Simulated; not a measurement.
Run report: Mo, single-point calculation

Mo (1 atom in the cell), set up with DFT, revPBE, all-electron datasets made for the crystal.

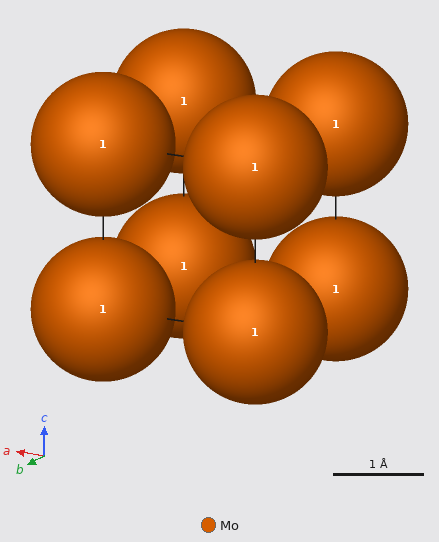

Figure 1. The input geometry (spheres-only view of the cell of the calculation, seen at an oblique angle; atoms are numbered from 1 in the order of the input). An atom can appear more than once, as a periodic image.

**Input**
```yaml
crystal:
  lattice:
    - [1.9282820807, 0.0, 0.0]
    - [0.0, 1.9282820807, 0.0]
    - [0.0, 0.0, 1.9282820807]
  atoms:
    - { symbol: Mo, position: [0.0, 0.0, 0.0] }
kpoints:
  mp_grid: { grid: [26, 26, 26] }
scf:
  occupations: { method: fermi_dirac, width: 0.05 }
  algorithm: direct_min
hamiltonian:
  xc: revpbe
  pseudopotentials: { kind: all_electron, datasets: crystal }
output:
  forces: true
  stress: true
  eigenvalues: true
```

Command:
```bash
dft run input.yaml --threads 1 --pin off --max-ram 2048MiB --backend cpu --events-out ev --progress --plain --runs-dir out
```

**Output**
```
Error: hamiltonian.pseudopotentials.datasets: crystal, beside a feature not held to (scf.algorithm: direct_min / scf.convergence.dm_fallback; scf.algorithm: direct_min) — the datasets of this kind: all_electron run are made for its crystal, and no such run has been held to what stands beside, or a reason given rules it out; change each as told or leave it out, or set another kind (and leave the keys of all_electron out)
```

**Outcome**

- outcome: refused by the program
- space group (tolerance 0.01 Å): Pm-3m (221)
- hardware: 1 thread of Arm Neoverse V1, 112 GiB of memory available, shared host

Settings chosen away from the usual ones: kpoints.mp_grid.grid = [26, 26, 26], hamiltonian.xc = "revpbe", scf.algorithm = "direct_min". The program refused the input: “hamiltonian.pseudopotentials.datasets: crystal, beside a feature not held to (scf.algorithm: direct_min / scf.convergence.dm_fallback; scf.algorithm: direct_min) — the datasets of this kind: all_electron run are made for its crystal, and no such run has been held to what stands beside, or a reason given rules it out …”

Time and hardware: the run behind this lasted 0.24 s of wall time on one thread of Arm Neoverse V1. The machine was shared, and the program was a development build.
